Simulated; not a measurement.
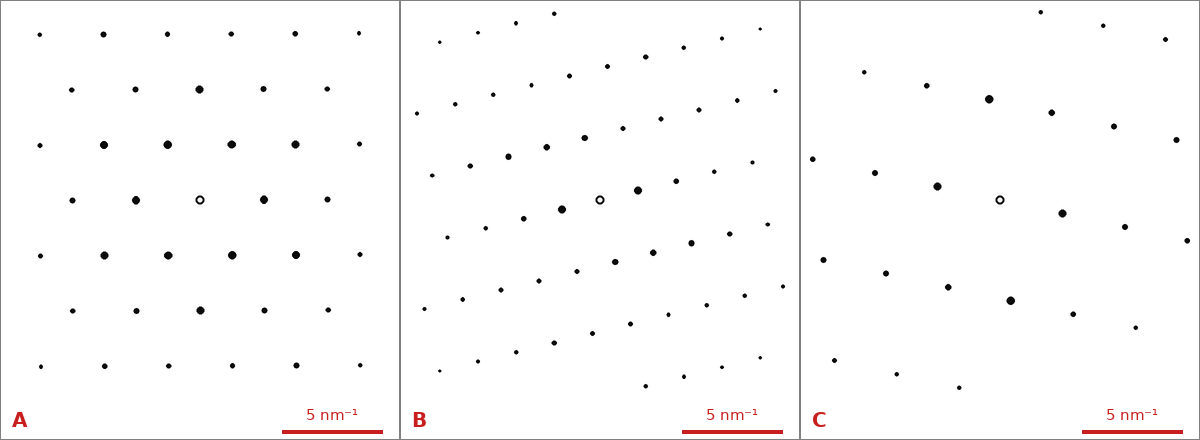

Computed electron diffraction patterns, 200 kV, single scattering only, B = 0.5 Å².

All three come from PaN2, space group P-3m1 (No. 164), a = 3.62 Å, c = 5.09 Å (hexagonal axes). Structure: the geometry relaxed at fixed volume with DFT LDA, scalar-relativistic, plane waves, PAW; the starting structure was generated, so it need not be a known form of this composition.

Assign the zone axes [001], [100], [201] to A, B and C.

Answer. A is [001]: hexagonal net of 1 -1 0 at d = 3.13 Å and 1 0 0 at d = 3.13 Å, at 60.0°. B is [100]: rectangular net of 0 0 1 at d = 5.09 Å and 0 1 0 at d = 3.13 Å, at 90.0°. C is [201]: centred rectangular net of 0 1 0 at d = 3.13 Å and 1 0 -2 at d = 1.98 Å, at 71.6°.

Cost: the LDA fixed-volume relaxation behind this (3 atoms in its input) needed 24 s of wall time on 4 threads (processor not recorded). The program was a development build.
